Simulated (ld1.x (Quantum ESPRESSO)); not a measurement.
# Pseudopotential generation for Sm: PAW, LDA (PW92), part 2 of 2

Aim: build the potential from the settings below, then test how well it stands in for the atom: other configurations, scattering, ghost states and the plane-wave cutoff that it needs.

ld1.x (Quantum ESPRESSO) 7.5; LDA (PW92), scalar-relativistic. Step numbers count through all parts.

## 3. Testing the new file in other configurations

Sm.test.in

```
 &input
   title='Sm', zed=62., rel=1, dft='PW', iswitch=2,
   config='[Xe] 4f6 5d0 6s2 6p0'
 /
 &test
   file_pseudo='Sm.UPF', nconf=10,
   configts(1)='4f6 5s2 5p6 5d0 6s2 6p0',
   configts(2)='4f6 5s2 5p6 5d0 6s1 6p0',
   configts(3)='4f6 5s2 5p6 5d0 6s0 6p0',
   configts(4)='4f5 5s2 5p6 5d0 6s0 6p0',
   configts(5)='4f4 5s2 5p6 5d0 6s0 6p0',
   configts(6)='4f6 5s2 5p6 5d0 6s0 6p1',
   configts(7)='4f5 5s2 5p6 5d1 6s2 6p0',
   configts(8)='4f6 5s2 5p6 5d0 6s1.5 6p0',
   configts(9)='4f6 5s2 5p6 5d0 6s2 6p0', lsdts(9)=1,
   configts(10)='4f6 5s2 5p6 5d0 6s1 6p0', lsdts(10)=1
 /
```

Launch:

```console
$ ld1.x < Sm.test.in > Sm.test.out
```

Sm.test.out, the pseudopotential blocks, each with the warnings that came before it:

```text
     ---------------------- Testing the pseudopotential ----------------------

     Sm
     scalar relativistic calculation

     atomic number is 62.00   valence charge is 16.00
     dft =SLA  PW   NOGX NOGC   lsd =0 sic =0 latt =0  beta=0.20 tr2=1.0E-14
     mesh =1259 r(mesh) =  99.27220 xmin = -7.00 dx = 0.01250

     n l     nl             e AE (Ry)        e PS (Ry)    De AE-PS (Ry)
     4 3     4F   1( 6.00)       -0.19604       -0.19604       -0.00000
     1 0     5S   1( 2.00)       -3.18934       -3.18942        0.00008
     2 1     5P   1( 6.00)       -1.71424       -1.71431        0.00008
     3 2     5D   1( 0.00)       -0.13471       -0.13475        0.00004
     2 0     6S   1( 2.00)       -0.27352       -0.27354        0.00003
     3 1     6P   1( 0.00)       -0.09224       -0.09226        0.00002

     eps = 8.8E-15  iter = 15

     Etot =  -20839.994721 Ry,  -10419.997360 Ha, -283542.572858 eV
     Etotps =  -589.388772 Ry,    -294.694386 Ha,   -8019.042758 eV

     Ekin =     317.248268 Ry,     158.624134 Ha,    4316.382574 eV
     Encl =    -599.634188 Ry,    -299.817094 Ha,   -8158.438751 eV
     Ehrt =     149.021136 Ry,      74.510568 Ha,    2027.535843 eV
     Ecxc =    -456.023987 Ry,    -228.011994 Ha,   -6204.522424 eV

     ---------------------- End of pseudopotential test ----------------------

     ---------------------- Testing the pseudopotential ----------------------

     Sm
     [...]
     n l     nl             e AE (Ry)        e PS (Ry)    De AE-PS (Ry)
     4 3     4F   1( 6.00)       -0.64991       -0.64943       -0.00048
     1 0     5S   1( 2.00)       -3.64799       -3.64832        0.00033
     2 1     5P   1( 6.00)       -2.17118       -2.17167        0.00049
     3 2     5D   1( 0.00)       -0.54655       -0.54671        0.00016
     2 0     6S   1( 1.00)       -0.63774       -0.63780        0.00006
     3 1     6P   1( 0.00)       -0.40041       -0.40008       -0.00032

     eps = 5.9E-15  iter = 14

     Etot =  -20839.543001 Ry,  -10419.771500 Ha, -283536.426893 eV
     Etotps =  -588.936849 Ry,    -294.468425 Ha,   -8012.894040 eV
     dEtot_ae =       0.451720 Ry
     dEtot_ps =       0.451922 Ry,   Delta E=      -0.000202 Ry

     [...]
     ---------------------- End of pseudopotential test ----------------------

     ---------------------- Testing the pseudopotential ----------------------

     Sm
     [...]
     n l     nl             e AE (Ry)        e PS (Ry)    De AE-PS (Ry)
     4 3     4F   1( 6.00)       -1.17610       -1.17580       -0.00030
     1 0     5S   1( 2.00)       -4.18038       -4.18105        0.00067
     2 1     5P   1( 6.00)       -2.69903       -2.70000        0.00097
     3 2     5D   1( 0.00)       -1.01256       -1.01284        0.00028
     2 0     6S   1( 0.00)       -1.01339       -1.01332       -0.00007
     3 1     6P   1( 0.00)       -0.71104       -0.70756       -0.00348

     eps = 4.5E-15  iter = 17

     Etot =  -20838.713284 Ry,  -10419.356642 Ha, -283525.138017 eV
     Etotps =  -588.106798 Ry,    -294.053399 Ha,   -8001.600620 eV
     dEtot_ae =       1.281437 Ry
     dEtot_ps =       1.281974 Ry,   Delta E=      -0.000536 Ry

     [...]
     ---------------------- End of pseudopotential test ----------------------

     ---------------------- Testing the pseudopotential ----------------------

     Sm
     [...]
     n l     nl             e AE (Ry)        e PS (Ry)    De AE-PS (Ry)
     4 3     4F   1( 5.00)       -2.40753       -2.51577        0.10824  !
     1 0     5S   1( 2.00)       -5.24277       -5.27751        0.03475  !
     2 1     5P   1( 6.00)       -3.69006       -3.70030        0.01024  !
     3 2     5D   1( 0.00)       -1.80996       -1.82853        0.01857  !
     2 0     6S   1( 0.00)       -1.61237       -1.61872        0.00635  !
     3 1     6P   1( 0.00)       -1.22549       -1.21276       -0.01272  !

     eps = 6.5E-15  iter = 23

     Etot =  -20836.937715 Ry,  -10418.468857 Ha, -283500.980170 eV
     Etotps =  -586.287046 Ry,    -293.143523 Ha,   -7976.841635 eV
     dEtot_ae =       3.057006 Ry
     dEtot_ps =       3.101725 Ry,   Delta E=      -0.044719 Ry

     [...]
     ---------------------- End of pseudopotential test ----------------------

     BEWARE! Errors in PS-KS equations
     Warning: n=1, l=0 expected 0 nodes, found 1
     Warning: n=2, l=0 expected 1 nodes, found 4
     Warning: n=2, l=1 expected 0 nodes, found 2
     ---------------------- Testing the pseudopotential ----------------------

     Sm
     [...]
     n l     nl             e AE (Ry)        e PS (Ry)    De AE-PS (Ry)
     4 3     4F   1( 4.00)       -3.83842       -1.17528       -2.66314  !
     1 0     5S   1( 2.00)       -6.42038       -6.57078        0.15040  !
     2 1     5P   1( 6.00)       -4.78676       -3.66720       -1.11957  !
     3 2     5D   1( 0.00)       -2.72038       -2.72038        0.00000
     2 0     6S   1( 0.00)       -2.28962       -2.28962        0.00000
     3 1     6P   1( 0.00)       -1.82467       -1.82467        0.00000

     eps = 6.2E-18  iter = 34

     Etot =  -20833.826292 Ry,  -10416.913146 Ha, -283458.647113 eV
     Etotps =  -464.992367 Ry,    -232.496184 Ha,   -6326.543454 eV
     dEtot_ae =       6.168429 Ry
     dEtot_ps =     124.396404 Ry,   Delta E=    -118.227976 Ry

     [...]
     ---------------------- End of pseudopotential test ----------------------

     ---------------------- Testing the pseudopotential ----------------------

     Sm
     [...]
     n l     nl             e AE (Ry)        e PS (Ry)    De AE-PS (Ry)
     4 3     4F   1( 6.00)       -0.73826       -0.73725       -0.00101
     1 0     5S   1( 2.00)       -3.73906       -3.74122        0.00216
     2 1     5P   1( 6.00)       -2.26020       -2.25810       -0.00210
     3 2     5D   1( 0.00)       -0.61506       -0.61655        0.00149
     2 0     6S   1( 0.00)       -0.68765       -0.68830        0.00065
     3 1     6P   1( 1.00)       -0.44692       -0.44815        0.00123

     eps = 3.5E-15  iter = 27

     Etot =  -20839.304570 Ry,  -10419.652285 Ha, -283533.182871 eV
     Etotps =  -588.699055 Ry,    -294.349528 Ha,   -8009.658688 eV
     dEtot_ae =       0.690151 Ry
     dEtot_ps =       0.689716 Ry,   Delta E=       0.000435 Ry

     [...]
     ---------------------- End of pseudopotential test ----------------------

     ---------------------- Testing the pseudopotential ----------------------

     Sm
     [...]
     n l     nl             e AE (Ry)        e PS (Ry)    De AE-PS (Ry)
     4 3     4F   1( 5.00)       -0.60075       -0.67536        0.07461  !
     1 0     5S   1( 2.00)       -3.44324       -3.46070        0.01746  !
     2 1     5P   1( 6.00)       -1.91749       -1.91639       -0.00109
     3 2     5D   1( 1.00)       -0.21232       -0.21627        0.00395
     2 0     6S   1( 2.00)       -0.30406       -0.30400       -0.00006
     3 1     6P   1( 0.00)       -0.10267       -0.10476        0.00209

     eps = 3.9E-15  iter = 25

     Etot =  -20839.773951 Ry,  -10419.886975 Ha, -283539.569129 eV
     Etotps =  -589.139794 Ry,    -294.569897 Ha,   -8015.655248 eV
     dEtot_ae =       0.220770 Ry
     dEtot_ps =       0.248977 Ry,   Delta E=      -0.028207 Ry

     [...]
     ---------------------- End of pseudopotential test ----------------------

     ---------------------- Testing the pseudopotential ----------------------

     Sm
     [...]
     n l     nl             e AE (Ry)        e PS (Ry)    De AE-PS (Ry)
     4 3     4F   1( 6.00)       -0.41240       -0.41206       -0.00033
     1 0     5S   1( 2.00)       -3.40796       -3.40812        0.00016
     2 1     5P   1( 6.00)       -1.93230       -1.93255        0.00025
     3 2     5D   1( 0.00)       -0.33148       -0.33155        0.00008
     2 0     6S   1( 1.50)       -0.45001       -0.45005        0.00004
     3 1     6P   1( 0.00)       -0.24012       -0.24007       -0.00005

     eps = 6.9E-15  iter = 11

     Etot =  -20839.814465 Ry,  -10419.907232 Ha, -283540.120350 eV
     Etotps =  -589.208437 Ry,    -294.604219 Ha,   -8016.589182 eV
     dEtot_ae =       0.180256 Ry
     dEtot_ps =       0.180335 Ry,   Delta E=      -0.000079 Ry

     [...]
     ---------------------- End of pseudopotential test ----------------------

     ---------------------- Testing the pseudopotential ----------------------

     Sm
     [...]
     n l     nl             e AE (Ry)        e PS (Ry)    De AE-PS (Ry)
     4 3     4F   1( 6.00)       -0.27991       -0.26689       -0.01302  !
     1 0     5S   1( 1.00)       -3.25288       -3.25308        0.00020
     2 1     5P   1( 3.00)       -1.76350       -1.75356       -0.00994  !
     3 2     5D   1( 0.00)       -0.15078       -0.15286        0.00208
     2 0     6S   1( 1.00)       -0.28025       -0.28102        0.00077
     3 1     6P   1( 0.00)       -0.09521       -0.09812        0.00291
     4 3     4F   2( 0.00)       -0.00373       -0.00112       -0.00261
     1 0     5S   2( 1.00)       -3.06394       -3.05505       -0.00889  !
     2 1     5P   2( 3.00)       -1.62012       -1.60605       -0.01406  !
     3 2     5D   2( 0.00)       -0.10895       -0.10802       -0.00094
     2 0     6S   2( 1.00)       -0.26252       -0.26206       -0.00046
     3 1     6P   2( 0.00)       -0.08830       -0.08886        0.00056

     eps = 7.3E-15  iter = 20

     Etot =  -20840.414682 Ry,  -10420.207341 Ha, -283548.286718 eV
     Etotps =  -589.812222 Ry,    -294.906111 Ha,   -8024.804093 eV
     dEtot_ae =      -0.419961 Ry
     dEtot_ps =      -0.423450 Ry,   Delta E=       0.003489 Ry

     [...]
     ---------------------- End of pseudopotential test ----------------------

     ---------------------- Testing the pseudopotential ----------------------

     Sm
     [...]
     n l     nl             e AE (Ry)        e PS (Ry)    De AE-PS (Ry)
     4 3     4F   1( 6.00)       -0.73548       -0.72185       -0.01364  !
     1 0     5S   1( 1.00)       -3.71039       -3.70969       -0.00070
     2 1     5P   1( 3.00)       -2.22020       -2.20900       -0.01120  !
     3 2     5D   1( 0.00)       -0.57528       -0.57703        0.00176
     2 0     6S   1( 1.00)       -0.66294       -0.66345        0.00051
     3 1     6P   1( 0.00)       -0.41891       -0.42380        0.00489
     4 3     4F   2( 0.00)       -0.45177       -0.44625       -0.00552  !
     1 0     5S   2( 1.00)       -3.51664       -3.50715       -0.00949  !
     2 1     5P   2( 3.00)       -2.06792       -2.05279       -0.01513  !
     3 2     5D   2( 0.00)       -0.48758       -0.48572       -0.00186
     2 0     6S   2( 0.00)       -0.58637       -0.58521       -0.00115
     3 1     6P   2( 0.00)       -0.36005       -0.36092        0.00087

     eps = 9.8E-15  iter = 21

     Etot =  -20839.989850 Ry,  -10419.994925 Ha, -283542.506584 eV
     Etotps =  -589.388080 Ry,    -294.694040 Ha,   -8019.033343 eV
     dEtot_ae =       0.004871 Ry
     dEtot_ps =       0.000692 Ry,   Delta E=       0.004179 Ry

     [...]
     ---------------------- End of pseudopotential test ----------------------
```

1 test gave no usable energy difference (4f4 5s2 5p6 5d0 6s0 6p0).

The tests as a table, with energies relative to 4f6 5s2 5p6 5d0 6s2 6p0. Spin-polarised rows fill open shells by Hund's rule and count from the unpolarised reference.

| valence configuration | charge | ΔE all-electron (eV) | error AE − PS (meV) |
| --- | --- | --- | --- |
| 4f6 5s2 5p6 5d0 6s1 6p0 | +1 | 6.146 | -2.7 |
| 4f6 5s2 5p6 5d0 6s0 6p0 | +2 | 17.435 | -7.3 |
| 4f5 5s2 5p6 5d0 6s0 6p0 | +3 | 41.593 | -608 |
| 4f6 5s2 5p6 5d0 6s0 6p1 | +1 | 9.390 | +5.9 |
| 4f5 5s2 5p6 5d1 6s2 6p0 | 0 | 3.004 | -384 |
| 4f6 5s2 5p6 5d0 6s1.5 6p0 | +0.5 | 2.453 | -1.1 |
| 4f6 5s2 5p6 5d0 6s2 6p0 (spin-polarised) | 0 | -5.714 | +47 |
| 4f6 5s2 5p6 5d0 6s1 6p0 (spin-polarised) | +1 | 0.066 | +57 |

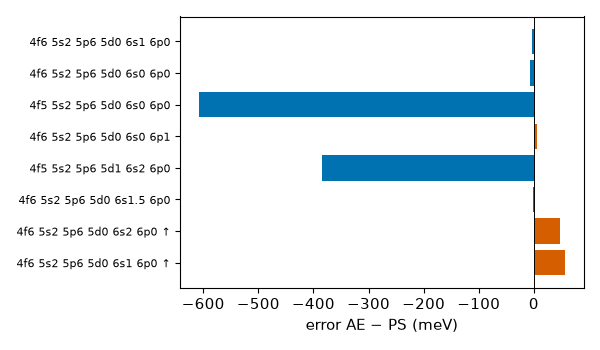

Error of the potential in each test configuration; ↑ marks spin-polarised tests.

## 4. Scattering by logarithmic derivatives

Taken from the files of the generation run. The phase is arctan(r·u′/u) with u = r·R, unwrapped, with energies in Ry. A pole is an energy at which the radial function vanishes at the test radius. The pseudo phase is shifted by a multiple of π to meet the all-electron one at the reference energy. Levels narrower than the energy grid can be missing from the poles. Left out: s, p, where the overlap operator is not positive , so their phases aren't trusted. The last column is the largest difference on the grid between −1 and +1 Ry.

| channel | radius (bohr) | reference (Ry) | poles AE | poles PS | window around the reference with phases within 0.05 rad (Ry) | largest difference near zero (rad) |
| --- | --- | --- | --- | --- | --- | --- |
| d | 2.83 | -0.13 | 0.90 | 0.89 | below 3.0 | 0.000 |
| f | 2.83 | -0.20 | -0.14, 3.81 | -0.14, 3.80 | the whole range | 0.000 |

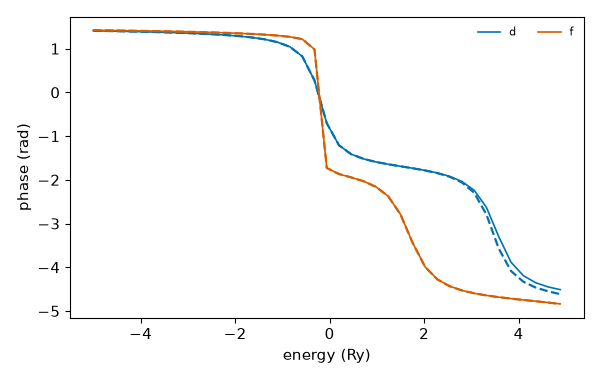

Phases by channel: all-electron solid, pseudo dashed.

## 5. Plane-wave convergence, by spherical Bessel functions

A separate test, outside the generator: the pseudo-atom's Hamiltonian at the reference potential is diagonalised in spherical Bessel functions j_l(qr) that vanish at 20 bohr, with q² up to the cutoff.

No cutoffs are read. The overlap operator is not positive in s, p (lowest eigenvalue -0.493), so the test is not defined there. The ghost test is not conclusive.

## 6. Summary of results

What follows sums up all 2 parts.

| quantity | value |
| --- | --- |
| cutoffs | not determined |
| bound ghosts | not determined |
| largest test error (AE − PS), unpolarised tests | -608 meV, for 4f5 5s2 5p6 5d0 6s0 6p0 (1 test unsolved) |
| largest phase difference near zero energy, channels read | 0.000 rad |
| lowest eigenvalue of the overlap (Bessel basis) | -0.493 (p) |
| density cutoff estimated by the generator | 1045 Ry |

In words: The overlap operator is not positive definite in s, p, so a plane-wave run would break down once the basis is large enough. By total energies transferability is poor: the largest error is 608 meV on 41.6 eV, for 4f5 5s2 5p6 5d0 6s0 6p0. Of the tests 1 gave no usable energy difference, which is a warning in itself. No cutoffs are read. Ghosts could not be judged. Near zero energy the phases of the channels with partial waves that could be evaluated agree within 0.001 rad. These are tests on the free atom; a crystal test is still owed.

The run behind this took 3.2 s (wall time) on one thread of Arm Neoverse V2. The machine was shared with other jobs.
